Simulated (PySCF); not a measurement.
**C3H6Si (SMILES C#CC[SiH3]): density, localisation and related maps**

| atom | x (Å) | y (Å) | z (Å) |
| --- | --- | --- | --- |
| C | 2.3630 | -0.2840 | -0.0195 |
| C | 1.2804 | 0.2192 | 0.0723 |
| C | -0.0329 | 0.8031 | 0.1777 |
| Si | -1.4068 | -0.4889 | -0.1401 |
| H | 3.3181 | -0.7099 | -0.0968 |
| H | -0.1484 | 1.2351 | 1.1749 |
| H | -0.1139 | 1.6209 | -0.5427 |
| H | -2.6946 | 0.1987 | -0.0109 |
| H | -1.2542 | -1.0314 | -1.4900 |
| H | -1.3018 | -1.5581 | 0.8527 |

Geometry: GFN2-xTB.

These are results of PBE0/pcSseg-1, SCF density, gas phase, non-relativistic (PySCF 2.14.0), not measurements.

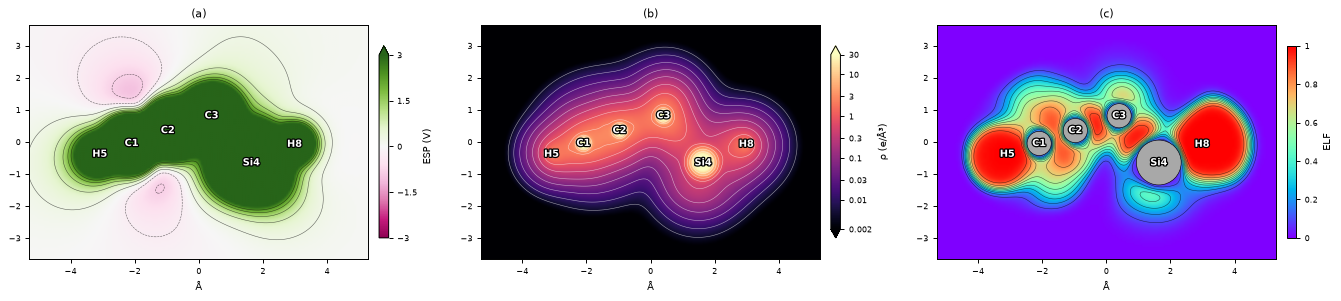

Figure 1. (a) molecular electrostatic potential; (b) total electron density; (c) ELF on the plane of atoms C2, C3 and Si4. Grey discs cover the atomic cores in the ELF map.

Describe what can be read from this map.

Answer.
- The section cuts through C, Si and H sites.
- C–C (1.20 Å): ρ is about 2.8 e/Å³ halfway; the ELF peaks at about 0.85 between the atoms; a short, multiple covalent bond.
- C–Si (1.91 Å): the density is about 0.89 e/Å³ at the midpoint; the ELF peaks at about 0.95 between the atoms, as expected for a shared electron pair.
- C–H (1.05 Å): ρ is about 2.1 e/Å³ halfway; the ELF climbs to about 1 towards the hydrogen, as it does in any bond to H; an ordinary covalent bond to hydrogen.
- Si–H (1.47 Å): ρ is about 0.8 e/Å³ halfway; the ELF climbs to about 1 towards the hydrogen.
- In this plane, outside the dense part of the molecule, the potential is most negative (−1.0 V) near C1.

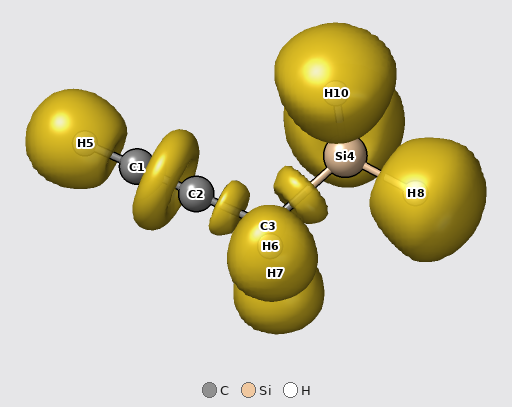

Figure 2. Isosurface of the ELF at 0.8 (yellow), seen at a tilt. Only the valence region is drawn (cores and ρ < 0.01 e/Å³ removed).

What do the ELF domains correspond to?

Answer. The ELF exceeds this value in two regions between bonded C–C atoms (shared pairs), one region between bonded C–Si atoms (shared pairs) and six regions around hydrogen nuclei.

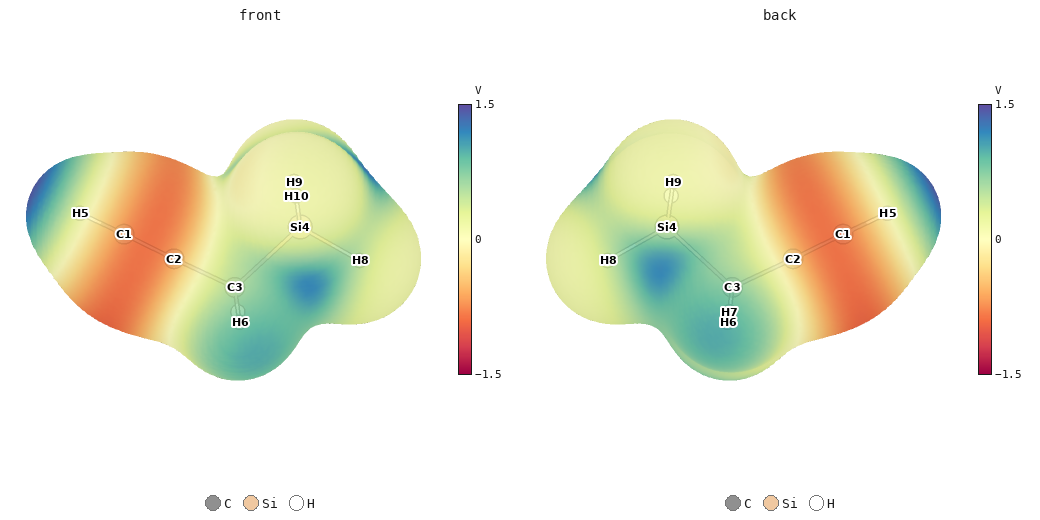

Figure 3. The electrostatic potential painted on the density surface at 0.002 e/bohr³, seen from the front and from behind; red is negative and blue positive.

Where is the surface potential most negative and most positive?

Answer. The most negative region (about −0.9 V) lies over C1 and C2, the most positive (about +1.4 V) over H5.

Cost: the PBE0/pcSseg-1 NMR shielding run behind this (10 atoms in its input) took 24 s of wall time on one thread (processor not recorded).
